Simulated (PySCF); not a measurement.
## GaNH$_{6}$: NMR shielding calculation

GaNH$_{6}$, computed with GIAO PBE0/pcSseg-2 NMR shielding, non-relativistic, gas phase (PySCF 2.14.0).

The geometry comes from this level: PBE0-D3(BJ)/def2-TZVPD. Figures and captions count atoms from 1; the log counts them from 0 in places.

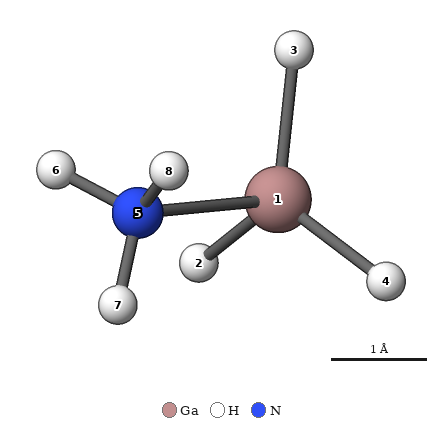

The input geometry (ball-and-stick view, seen at a tilt; atoms are numbered from 1 in the order of the input). Sticks mark near contacts.

Input file
```
{"job": {"kind": "nmr", "xc": "PBE0", "basis": "pcSseg-2"}, "charge": 0, "multiplicity": 1, "parts": [{"atoms": "0-3", "charge": 0, "multiplicity": 1}, {"atoms": "4-7", "charge": 0, "multiplicity": 1}]}
Ga     0.140262    -0.253065     0.172814
H     -0.921964    -0.340532    -0.997094
H     -0.338799     0.318547     1.568562
H      1.662475    -0.072855    -0.220485
N      0.198199    -2.336595     0.694605
H     -0.728825    -2.674582     0.926688
H      0.551315    -2.891241    -0.076861
H      0.799727    -2.491762     1.495514
```

The first line tells a small driver script what to run in PySCF; the rest is the geometry in Å.

Run as:
```bash
OMP_NUM_THREADS=1 python <driver script> task.json out
```

The program's output
```
coarse grid: 27368 points
cycle   1  E = -1982.8883857137  dE = -7.224e-01  |g| = 1.068e+00  |ddm| = 1.730e+00
cycle   2  E = -1982.8400380282  dE =  4.835e-02  |g| = 1.363e+00  |ddm| = 5.589e-01
cycle   3  E = -1982.9532604745  dE = -1.132e-01  |g| = 1.083e-01  |ddm| = 3.343e-01
cycle   4  E = -1982.9542912860  dE = -1.031e-03  |g| = 1.498e-02  |ddm| = 5.289e-02
cycle   5  E = -1982.9543287224  dE = -3.744e-05  |g| = 5.098e-03  |ddm| = 1.223e-02
cycle   6  E = -1982.9543340318  dE = -5.309e-06  |g| = 9.346e-04  |ddm| = 2.640e-03
final grid: 56520 points
cycle   7  E = -1982.9543303047  dE =  5.605e-08  |g| = 1.191e-03  |ddm| = 1.385e-03
cycle   8  E = -1982.9543300766  dE =  2.281e-07  |g| = 1.733e-03  |ddm| = 1.156e-03
cycle   9  E = -1982.9543305685  dE = -4.919e-07  |g| = 1.125e-04  |ddm| = 6.322e-04
cycle  10  E = -1982.9543305698  dE = -1.263e-09  |g| = 2.430e-05  |ddm| = 4.557e-05
cycle  11  E = -1982.9543305699  dE = -7.458e-11  |g| = 1.794e-06  |ddm| = 1.317e-05
converged SCF energy = -1982.9543305699

GIAO shielding tensors (ppm)
atom      isotropic    diamagn.    paramagn.     s11        s22        s33       span
  0 Ga    1523.337    2639.182   -1115.845   1503.389   1503.599   1563.022     59.633
  1 H       26.957      29.447      -2.489     20.921     23.467     36.484     15.563
  2 H       26.957      29.368      -2.411     20.920     23.467     36.484     15.564
  3 H       26.957      29.350      -2.392     20.921     23.464     36.486     15.565
  4 N      245.190     301.692     -56.502    229.644    252.957    252.970     23.326
  5 H       29.909      28.095       1.814     23.173     26.030     40.522     17.349
  6 H       29.909      28.013       1.897     23.176     26.024     40.527     17.352
  7 H       29.911      27.740       2.171     23.180     26.019     40.534     17.354

== part 1 alone, relaxed ==
coarse grid: 14832 points
cycle   1  E = -1926.3421005313  dE = -7.213e-01  |g| = 1.078e+00  |ddm| = 1.312e+00
cycle   2  E = -1926.2808883935  dE =  6.121e-02  |g| = 1.426e+00  |ddm| = 5.736e-01
cycle   3  E = -1926.4010469084  dE = -1.202e-01  |g| = 8.184e-02  |ddm| = 3.561e-01
cycle   4  E = -1926.4014443349  dE = -3.974e-04  |g| = 3.680e-03  |ddm| = 2.053e-02
cycle   5  E = -1926.4014474194  dE = -3.084e-06  |g| = 1.630e-03  |ddm| = 4.613e-03
final grid: 29408 points
cycle   6  E = -1926.4014544245  dE =  2.186e-07  |g| = 2.852e-03  |ddm| = 1.844e-03
cycle   7  E = -1926.4014536721  dE =  7.524e-07  |g| = 4.642e-03  |ddm| = 1.918e-03
cycle   8  E = -1926.4014549818  dE = -1.310e-06  |g| = 1.058e-04  |ddm| = 1.049e-03
cycle   9  E = -1926.4014549835  dE = -1.703e-09  |g| = 6.964e-07  |ddm| = 7.617e-05
cycle  10  E = -1926.4014549835  dE =  2.046e-12  |g| = 5.640e-08  |ddm| = 1.236e-06
converged SCF energy = -1926.4014549835

GIAO shielding tensors (ppm)
atom      isotropic    diamagn.    paramagn.     s11        s22        s33       span
  0 Ga    1153.634    2637.070   -1483.435    967.380    967.467   1526.056    558.676
  1 H       24.934      27.484      -2.550     19.890     22.163     32.750     12.860
  2 H       24.935      27.486      -2.551     19.890     22.163     32.753     12.863
  3 H       24.934      27.484      -2.550     19.890     22.163     32.750     12.860

== part 2 alone, relaxed ==
coarse grid: 2928 points
cycle   1  E = -56.4851096026  dE = -9.319e-02  |g| = 3.758e-01  |ddm| = 1.073e+00
cycle   2  E = -56.4615456468  dE =  2.356e-02  |g| = 5.075e-01  |ddm| = 5.399e-01
cycle   3  E = -56.5162202778  dE = -5.467e-02  |g| = 1.729e-02  |ddm| = 3.002e-01
cycle   4  E = -56.5162734133  dE = -5.314e-05  |g| = 3.038e-03  |ddm| = 1.538e-02
cycle   5  E = -56.5162749993  dE = -1.586e-06  |g| = 2.711e-04  |ddm| = 2.072e-03
final grid: 27112 points
cycle   6  E = -56.5164313121  dE = -1.808e-05  |g| = 5.431e-03  |ddm| = 8.971e-03
cycle   7  E = -56.5164265314  dE =  4.781e-06  |g| = 7.329e-03  |ddm| = 5.700e-03
cycle   8  E = -56.5164372794  dE = -1.075e-05  |g| = 1.084e-04  |ddm| = 3.510e-03
cycle   9  E = -56.5164372815  dE = -2.090e-09  |g| = 3.130e-05  |ddm| = 7.675e-05
cycle  10  E = -56.5164372817  dE = -2.184e-10  |g| = 3.086e-06  |ddm| = 4.800e-05
converged SCF energy = -56.5164372817

GIAO shielding tensors (ppm)
atom      isotropic    diamagn.    paramagn.     s11        s22        s33       span
  0 N      263.672     315.167     -51.495    231.062    279.977    279.979     48.917
  1 H       31.614      31.476       0.138     25.902     26.663     42.276     16.374
  2 H       31.614      31.476       0.138     25.902     26.663     42.276     16.374
  3 H       31.614      31.476       0.138     25.902     26.663     42.276     16.374
```

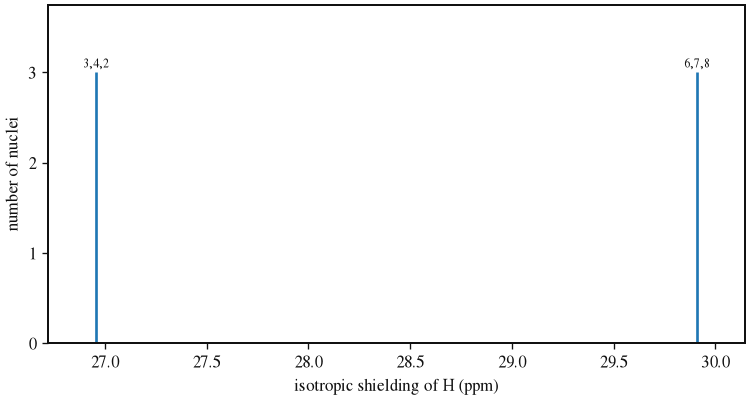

Isotropic shieldings of the hydrogen nuclei in this fixed geometry, labelled by atom number; shielding grows to the right, so chemical shift grows to the left. The least shielded is H3 (27.0 ppm), the most shielded H8 (29.9 ppm).

Summary

| quantity | value |
| --- | --- |
| outcome | converged |
| total energy | −1982.954331 hartree |
| HOMO | −7.49 eV |
| LUMO | −0.53 eV |
| dipole moment | 5.04 D |
| isotropic shielding, Ga | 1523.3 ppm |
| isotropic shielding, H | 27.0 to 29.9 ppm |
| isotropic shielding, N | 245.2 ppm |
| hardware | 1 CPU thread, shared host |
| wall time | 12 s |
| peak memory | 0.73 GiB |

Remarks

Spin–orbit coupling is left out, which matters for the heavy atoms.

Hardware used: one thread of AMD EPYC 9R45. The machine was shared with other jobs.
